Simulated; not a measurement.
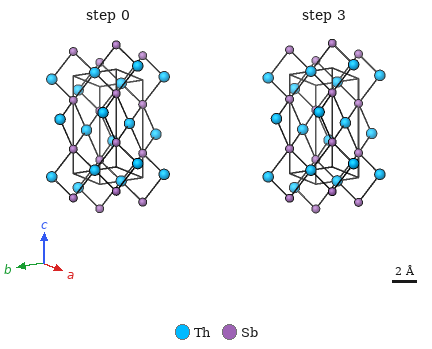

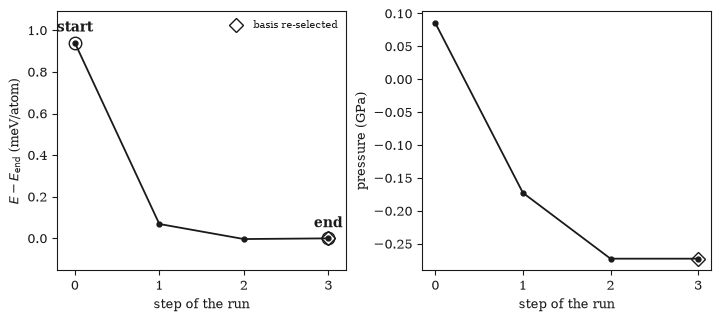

First and last geometry of a relaxation of a crystal of ThSb (built on the PtS type), with the history of the run. The picture is a ball-and-stick view of the cell of the calculation, seen from a free direction.

Case: volume 40.263 Å^3/atom.

These are results of DFT PBEsol, scalar-relativistic, plane waves, PAW, not measurements. Settings: plane-wave cutoff 420 eV; k-point mesh 8 × 8 × 4; occupations gaussian; smearing width 0.05 eV; no spin polarisation; cell relaxed at fixed volume; force threshold 0.01 eV/Å; at most 40 steps.

> Read the history and describe the run.

It converged. The atoms keep their places relative to the cell (all moves are under 0.005 Å). The drawn cell changes at constant volume: a = b 4.318 → 4.290 Å (−0.7 %), c 8.636 → 8.750 Å (+1.3 %). Near-neighbour distances that change, for instance: Sb–Th 3.053 → 3.064 Å. The space group stays P4_2/mmc (No. 131). The energy falls by 0.9 meV per atom in 2 accepted moves (3 points after the start). All forces vanish by symmetry, so only the cell relaxes. The pressure goes from 0.09 to −0.27 GPa. At 1 point the geometry stayed and the basis and grid were re-selected for the new cell (energy shift of less than 0.05 meV per atom at most each time). The run took roughly 70 core-seconds on a shared host.
